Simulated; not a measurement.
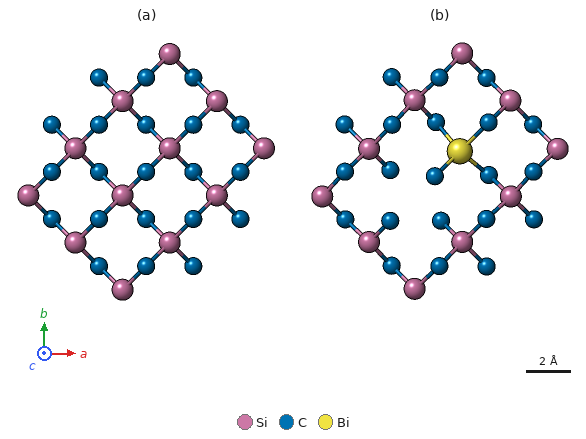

Left: perfect SiC. Right: the same region with a pair of point defects, after relaxing the atoms in a supercell of 64 sites. Style: ball-and-stick. Shown: the atoms within 6.0 Å of one point, in a slice 4.2 Å thick across the line of sight, along the c axis.

Theory: DFT, PBEsol, PAW, plane waves. Set-up: plane-wave cutoff 420 eV; k-point mesh 1 × 1 × 1; mesh shifted by (0.25, 0.25, 0.25); collinear spin. Fermi-Dirac smearing of 0.01 eV. A uniform background neutralises the charged cell. The axes drawn are those of the host's conventional cell.

### Which defect is it?

A silicon atom is replaced by bismuth and a silicon atom is taken out (a vacancy), the two sites 3.1 Å apart.

The charge state of the cell is −2.

### What does the relaxation do around it?

In the host the Si atom has 4 C at 1.89 Å; the Bi atom ends with 4 C at 2.09 to 2.21 Å. Around the empty Si site the host had 4 C at 1.89 Å; after relaxation the nearest atoms are 4 C at 1.84 to 2.04 Å. Of the host's atoms, a carbon atom moves furthest from its site, by 0.38 Å. The Bi atom itself moves 0.20 Å from where it was put. The cell's net moment is 1.00 μB.

Limits of the set-up: the cell is charged, on a uniform background, and energies carry no finite-size correction.

Run time: the PBEsol relaxation behind this (63 atoms in its input) took 8.9 s of wall time on one NVIDIA GB300 GPU, with 8 threads of Arm Neoverse V2. The command was `dft run in.yaml --threads 8 --pin off --max-ram 118750MiB --runs-dir r --events-out ev --progress --plain --backend cuda --devices 0,`. The machine was shared, and the program was a development build.
